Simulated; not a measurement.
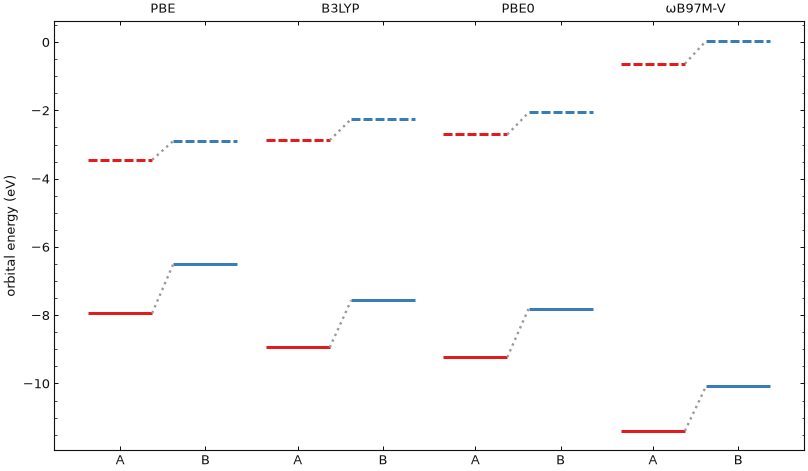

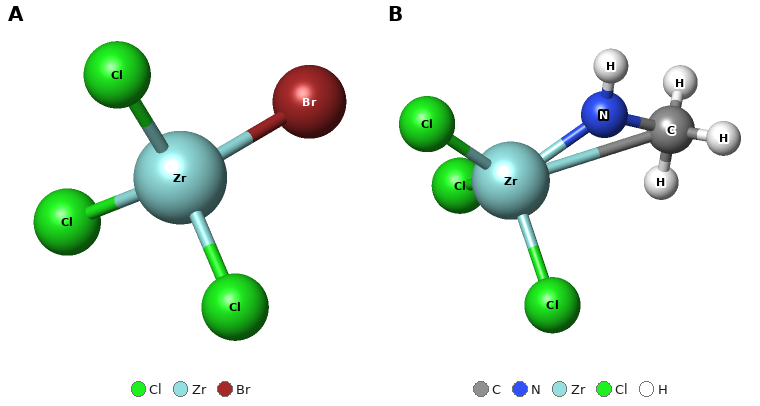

One change: A, ZrBrCl₃ (SMILES [Cl][Zr]([Cl])([Cl])[Br]), becomes B, CH₄Cl₃NZr (SMILES C[NH][Zr]([Cl])([Cl])[Cl]). Br on Zr is replaced by CH₄N (bound through N). HOMO (solid) and LUMO (dashed) computed in def2-TZVPP at PBE0-D4/def2-TZVP geometries, both minima by their frequencies, gas phase. Empty levels above zero depend strongly on the basis.

### What does the change do to HOMO and LUMO?

PBE: the HOMO rises by 1.45 eV, the LUMO rises by 0.56 eV, and the separation goes from 4.49 to 3.60 eV. B3LYP: the HOMO rises by 1.37 eV, the LUMO rises by 0.62 eV, and the separation goes from 6.07 to 5.31 eV. PBE0: the HOMO rises by 1.42 eV, the LUMO rises by 0.64 eV, and the separation goes from 6.52 to 5.74 eV. ωB97M-V: the HOMO rises by 1.32 eV, the LUMO rises by 0.68 eV, and the separation goes from 10.76 to 10.11 eV.

### Do the functionals agree on the effect?

They agree on the direction for both levels; the HOMO shift lies between 1.32 and 1.45 eV and the LUMO shift between 0.56 and 0.68 eV, while the separations themselves differ by up to 6.5 eV between functionals.

Known limits of this run: core potentials past krypton.
